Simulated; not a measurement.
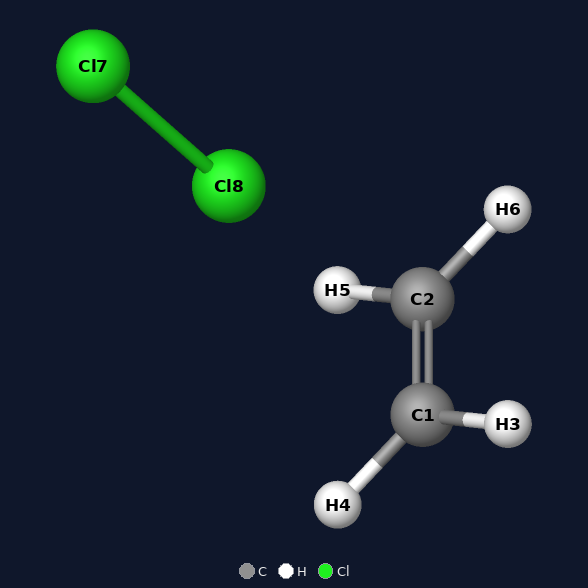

Harmonic vibrations computed with RKS PBE0-D4/def2-TZVP at a stationary point of the same level.

**Minimum or transition state?**

A minimum: no imaginary frequency, and the lowest mode lies at 79 cm⁻¹.

**How many vibrational modes are there, and where do they lie?**

18 modes: 79, 84, 93, 121, 186, 516, 829, 992, 993, 1056, 1239, 1379, 1468, 1687, 3152, 3165, 3231, 3258 cm⁻¹.

Time and hardware: the PBE0-D4/def2-TZVP vibrational analysis behind this (8 atoms in its input) took 67 s of wall time on 4 threads (processor not recorded). The program was a development build.
